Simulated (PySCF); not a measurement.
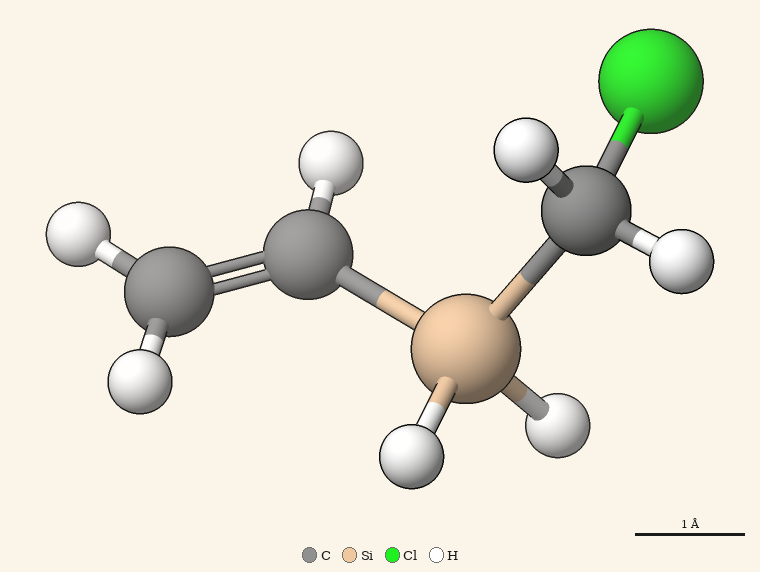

The picture shows a molecular structure as a ball-and-stick model. Multiple sticks mark multiple bonds (one Kekulé form).

The geometry was computed by an optimisation with PBE0-D3(BJ)/def2-SVP. No frequency run is at hand to confirm it as a minimum.

What does the picture show?

It has 12 atoms: 3 carbon, 7 hydrogen, 1 chlorine and 1 silicon (C3H7ClSi). Its SMILES string is `C=C[SiH2]CCl`. It has no ring. Among its groups: alkene, C–Cl bond, Si–H bond. This geometry has C1 symmetry. Coordination: 2 C trigonal planar; 1 Si tetrahedral; 1 C tetrahedral.

The PBE0-D3(BJ)/def2-SVP geometry optimisation behind this (12 atoms in its input) took 27 s of wall time on one thread of Arm Neoverse V2, with a peak memory of 0.46 GiB. The host was shared, so the time is rough.
